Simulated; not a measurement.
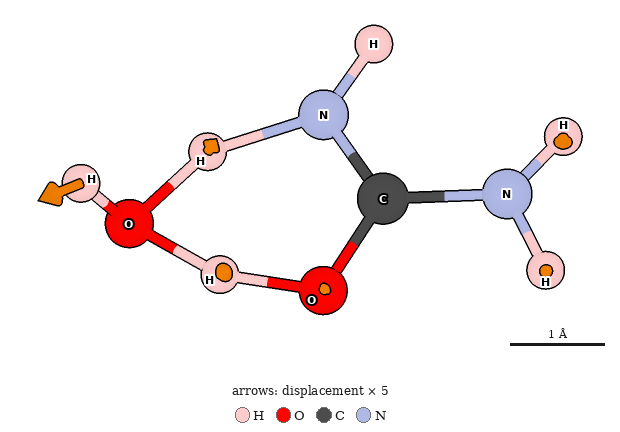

This is a saddle-point search of CH6N2O2. The starting structure is drawn; orange arrows show the displacements, 5 times their true length. The two geometries are superimposed by the best rigid fit.

Style: ball-and-stick. Shown from a free direction.

The reaction that was planned forms N5–H6, H1–O7 and breaks H1–O2, H6–O7 (atoms numbered from 1 in input order).

Method: RKS PBE0-D4/def2-TZVP.

Question: Which element moves most?

Answer: Hydrogen: up to 0.12 Å, against 0.02 Å for oxygen.

Question: What happened in the run?

Answer: The largest move after the best rigid fit is that of an H atom, 0.12 Å. Largest moves by element: H 0.12 Å, O 0.02 Å, C 0.01 Å, N 0.01 Å. Among the contacts that change: H–O 1.250 → 1.275 Å, H–N 1.306 → 1.287 Å, H–O 1.175 → 1.158 Å, H–O 1.187 → 1.203 Å. Bond angles that change, for instance: H–O–H 107.1° → 111.7°, H–O–H 106.7° → 110.9°. The search converged after 16 steps with a largest force component of 0.0034 eV/Å and a curvature of −9.27 eV/Å² along the mode that it followed.

The run behind this (11 atoms in its input) took 1.7 min (wall time) on 4 threads (processor not recorded). The program was a development build.
